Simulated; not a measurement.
# Electrostatic potential of two layers of 2H-VSeTe

Two layers of 2H-VSeTe between vacuum on both sides (PBE-D3(BJ), 24 × 24 k-points in the plane). The curve is the electrostatic potential energy of an electron, averaged over planes parallel to the surface; zero is the Fermi level.

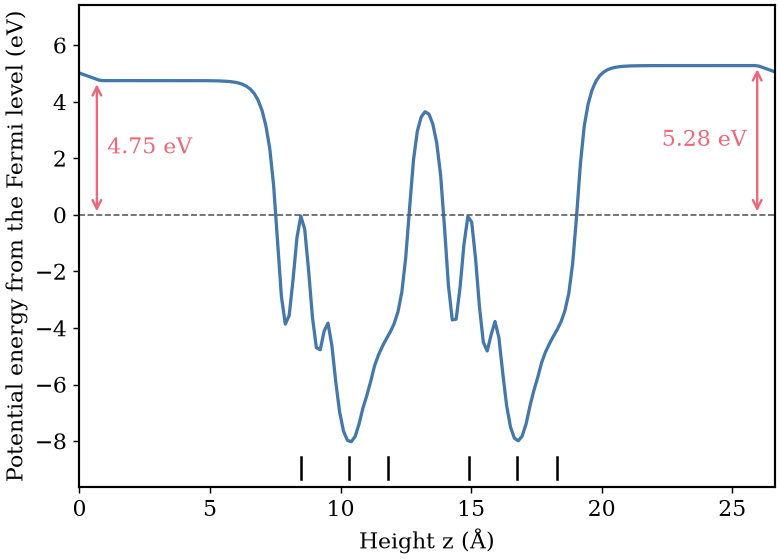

Away from the layers the potential is flat, and its height above the Fermi level is the work function: 5.28 eV on the upper face and 4.75 eV on the lower one. The difference of 0.53 eV is the step that the slab's dipole makes between its two sides. The kink at the cell's edge is the counter-step of the dipole correction. The ticks at the foot mark the six atomic layers, 9.8 Å from the first to the last. Near the atoms the curve depends on how their cores are smoothed; only its flat parts count here. The sheet is a model: the run doesn't tell whether it can be made.

Unless a measurement is named, the values are calculated.

The run (SCF and DOS, PBE-D3(BJ), spin-polarised, VTeSe, 6 atoms, k-mesh 24×24×1, cutoff 420 eV) took 1.9 min on 4 threads of Arm Neoverse V2, shared host.
